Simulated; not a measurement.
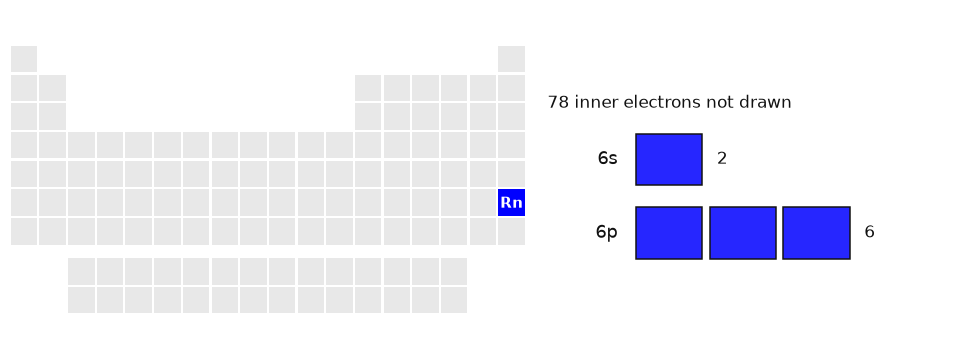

Left, the place of radon in the periodic table; right, the outer shells as the input fills them: a box for each of the 2l + 1 orbitals, shaded by the share of the shell that is filled, with the electron count at the right.

Run report: Rn, atomic calculation

- system: the neutral radon atom in the configuration [Xe] 4f14 5d10 6s2 6p6.
- method: scalar-relativistic Kohn-Sham, PBE, spin-polarised, spherical densities, finite nucleus (the in-house radial solver)

### The input
```
Z 86
configuration [Rn]
relativity scalar-relativistic
functional pbe,pbe
spin polarised
nucleus finite rms 5.6915 fm
c 137.035999084
mesh_end 20
max_iterations 56
```

Energies in input and log are in hartree, lengths in bohr (the nuclear radius in fm).

The run was one of a batch that the task file lists, launched with:
```bash
python <driver script> task.json out
```

### Log
```
1s      1   1.0000       -3621.71416403
2s      1   1.0000        -659.57451523
2p      1   3.0000        -559.54131586
3s      1   1.0000        -161.76825212
3p      1   3.0000        -133.46626348
3d      1   5.0000        -106.28390407
4s      1   1.0000         -38.56321567
4p      1   3.0000         -29.29214140
4d      1   5.0000         -19.08637591
4f      1   7.0000          -7.96338438
5s      1   1.0000          -7.40229358
5p      1   3.0000          -4.69645192
5d      1   5.0000          -1.70063683
6s      1   1.0000          -0.80280021
6p      1   3.0000          -0.28361131
1s      2   1.0000       -3621.71416403
2s      2   1.0000        -659.57451523
2p      2   3.0000        -559.54131586
3s      2   1.0000        -161.76825212
3p      2   3.0000        -133.46626348
3d      2   5.0000        -106.28390407
4s      2   1.0000         -38.56321567
4p      2   3.0000         -29.29214140
4d      2   5.0000         -19.08637591
4f      2   7.0000          -7.96338438
5s      2   1.0000          -7.40229358
5p      2   3.0000          -4.69645192
5d      2   5.0000          -1.70063683
6s      2   1.0000          -0.80280021
6p      2   3.0000          -0.28361131
Etot -23547.384082303666
Ekin 26981.720363614288
Encl -59061.197583363995
Eh 8951.53591918741
Exc -419.44278174136593
err 1.2192278550035102e-08
it 14
```

### What the run reported

```tsv
quantity	value
outcome	converged
total energy	−23547.3841 hartree
kinetic energy	26981.7204 hartree
electron–nucleus energy	−59061.1976 hartree
Hartree energy	8951.5359 hartree
exchange–correlation energy	−419.442782 hartree
radius at density 0.001 e/bohr³	4.57 bohr
SCF iterations	14
hardware	1 thread of Intel Xeon, 149 GiB of memory available, shared host
```

### What is odd here

A numerical setting was moved from its usual value: mesh end rmax = 20. The program ran to the end, and its total energy equals that of the same run with the usual input (−23547.38408 hartree) within 10⁻⁵ hartree, so the oddity leaves no trace in it.

Of two timed runs behind this, the shorter took 0.29 s of wall time and the longer 0.31 s, on one thread of Intel Xeon Platinum 8488C. The machines were shared, so the times are rough.
